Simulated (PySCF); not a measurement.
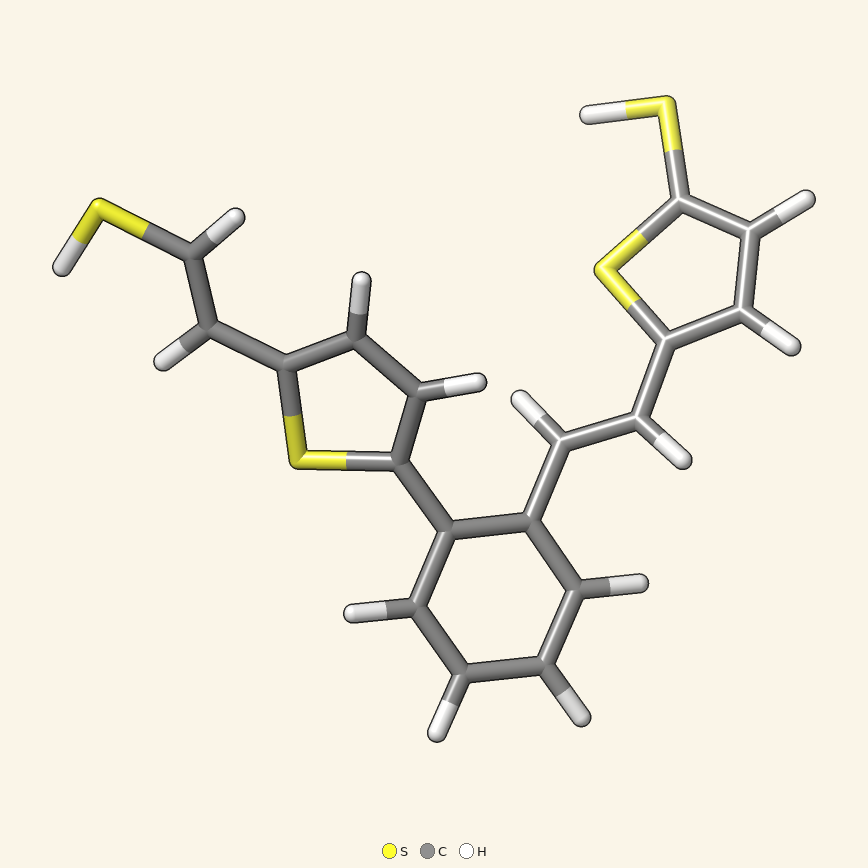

The geometry was computed by an optimisation with GFN2-xTB. No frequency run is at hand to confirm it as a minimum. Method: ωB97X-D/6-31G*, gas phase (PySCF 2.14.0). Excitations: vertical, Tamm–Dancoff approximation.

Predict the main results.

The species is C18H14S4 (`S/C=C/c1ccc(-c2ccccc2/C=C/c2ccc(S)s2)s1`).
- dipole moment: 1.44 D
- HOMO energy (Kohn–Sham orbital): −6.81 eV
- LUMO energy (Kohn–Sham orbital): 0.02 eV
- HOMO–LUMO gap: 6.83 eV
- mean static polarisability: 297.3 bohr³
- lowest vertical singlet excitation: 3.71 eV
- its oscillator strength: 0.889
- brightest of the 5 lowest singlets: 4.36 eV
- its oscillator strength: 1.28

Timing: the PySCF run behind this (36 atoms in its input) took 2.8 min of wall time on 2 threads of Arm Neoverse N1, with a peak memory of 1.4 GiB. The host was shared with other jobs, which can slow a run.
